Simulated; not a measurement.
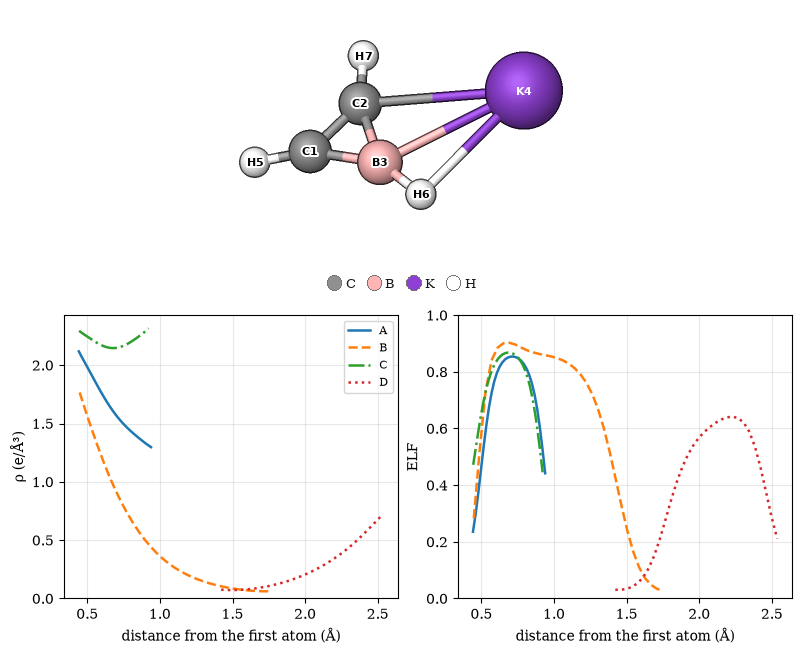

*C₂H₃BK (charge +1). Electron density and electron localisation function along straight lines between neighbouring atoms. The curves leave out the atomic cores. The structure is drawn too.*

Geometry: PBE-D3(BJ)/def2-SVP.

The calculation used isolated molecule in a Gaussian basis; Kohn-Sham density functional theory, functional PBE0.

```xyz
7

C     1.7741   -0.4211   -0.4057
C     1.9871    0.6048    0.4696
B     1.7926    0.9381   -0.9729
K     2.1674    3.8238    0.0196
H     1.6902   -1.5163   -0.3999
H     1.7116    1.7123   -1.8955
H     2.1606    0.7070    1.5538
```

Which curve belongs to which contact (C–B, C–C, C–K and K–B)? The first atom named is at distance zero.

Answer. Curve A: C–B (1.47 Å): ρ is about 1.5 e/Å³ halfway; the ELF peaks at about 0.85 between the atoms; localised, covalent bonding. Curve B: C–K (3.26 Å): ρ is about 0.07 e/Å³ halfway; the ELF is about 0.05 at the midpoint. Curve C: C–C (1.37 Å): the density is about 2.1 e/Å³ at the midpoint; the ELF peaks at about 0.85 between the atoms; a covalent bond. Curve D: K–B (3.07 Å): ρ is about 0.07 e/Å³ halfway; the ELF peaks at about 0.65 in the valence shell of B, 0.8 Å from its nucleus, and is about 0.05 at the midpoint.

Cost: the run behind this (7 atoms in its input) took 17 s on one thread of AMD EPYC (Zen 3). Command: `dft run input.yaml --threads 1 --pin off --max-ram 2610MiB --events-out events.jsonl --progress --plain --runs-dir runs`. The host was shared, so the time is rough. The program was a development build.
